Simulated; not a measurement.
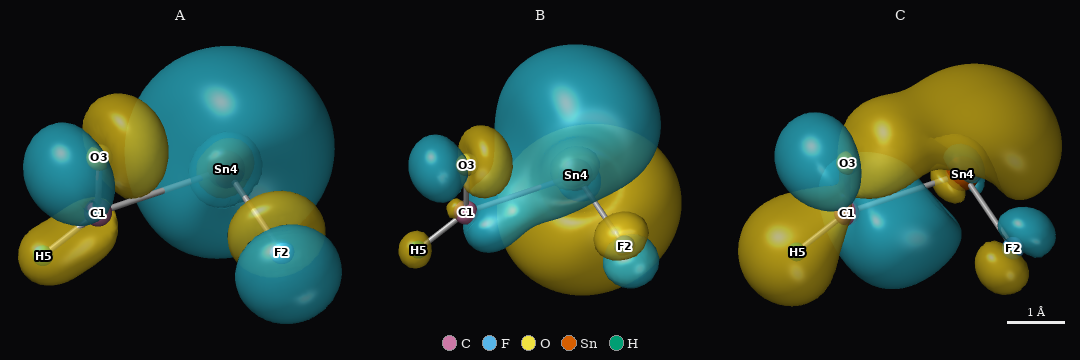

*CHFOSn (SMILES O=[CH][Sn][F]). Three frontier orbitals at ±0.08 Å⁻³ᐟ² (yellow and cyan are the two phases), in no order.*

Geometry: B3LYP-D3(BJ)/def2-SVP; core potentials replace the inner electrons of Sn.

Level of theory: isolated molecule in a Gaussian basis; Kohn-Sham density functional theory, functional PBE0.

Input file:

```
crystal:
  periodic: [false, false, false]
  atoms:
    - {symbol: C, position_ang: [1.623952, -0.214038, -0.413814]}
    - {symbol: F, position_ang: [-1.388379, -0.517043, -0.837705]}
    - {symbol: O, position_ang: [1.535434, 0.997158, -0.591055]}
    - {symbol: Sn, position_ang: [-0.300345, -0.079943, 0.748537]}
    - {symbol: H, position_ang: [2.474757, -0.774322, -0.884855]}
basis:
  gaussian: {orbitals: def2-TZVPD}
total_charge: 0
hamiltonian: {xc: {name: PBE0}}
output: {forces: true, orbitals: {seedname: orbitals}}
```

Command:

```sh
dft run input.yaml --threads 1 --pin off --max-ram 2610MiB --events-out events.jsonl --progress --plain --runs-dir runs
```

Q: Order the three orbitals by energy and name them.

A: A is the HOMO−1 (−8.86 eV). Its weight (Hirshfeld) is mainly on Sn4 (about 55 %), F2 (about 25 %) and O3 (about 15 %). C is the HOMO (−6.65 eV). It lies mainly on Sn4 (about 30 %), C1 (about 30 %), O3 (about 25 %) and H5 (about 10 %). B is the LUMO (−2.25 eV). Its weight (Hirshfeld) is mainly on Sn4 (about 85 %) and O3 (about 10 %).

Q: What is the HOMO–LUMO gap?

A: 4.40 eV between the orbital energies.

The run behind this (5 atoms in its input) needed 6.3 s of wall time on one thread of Intel Xeon Platinum 8375C (Ice Lake). The host was shared with other jobs. The program was a development build.
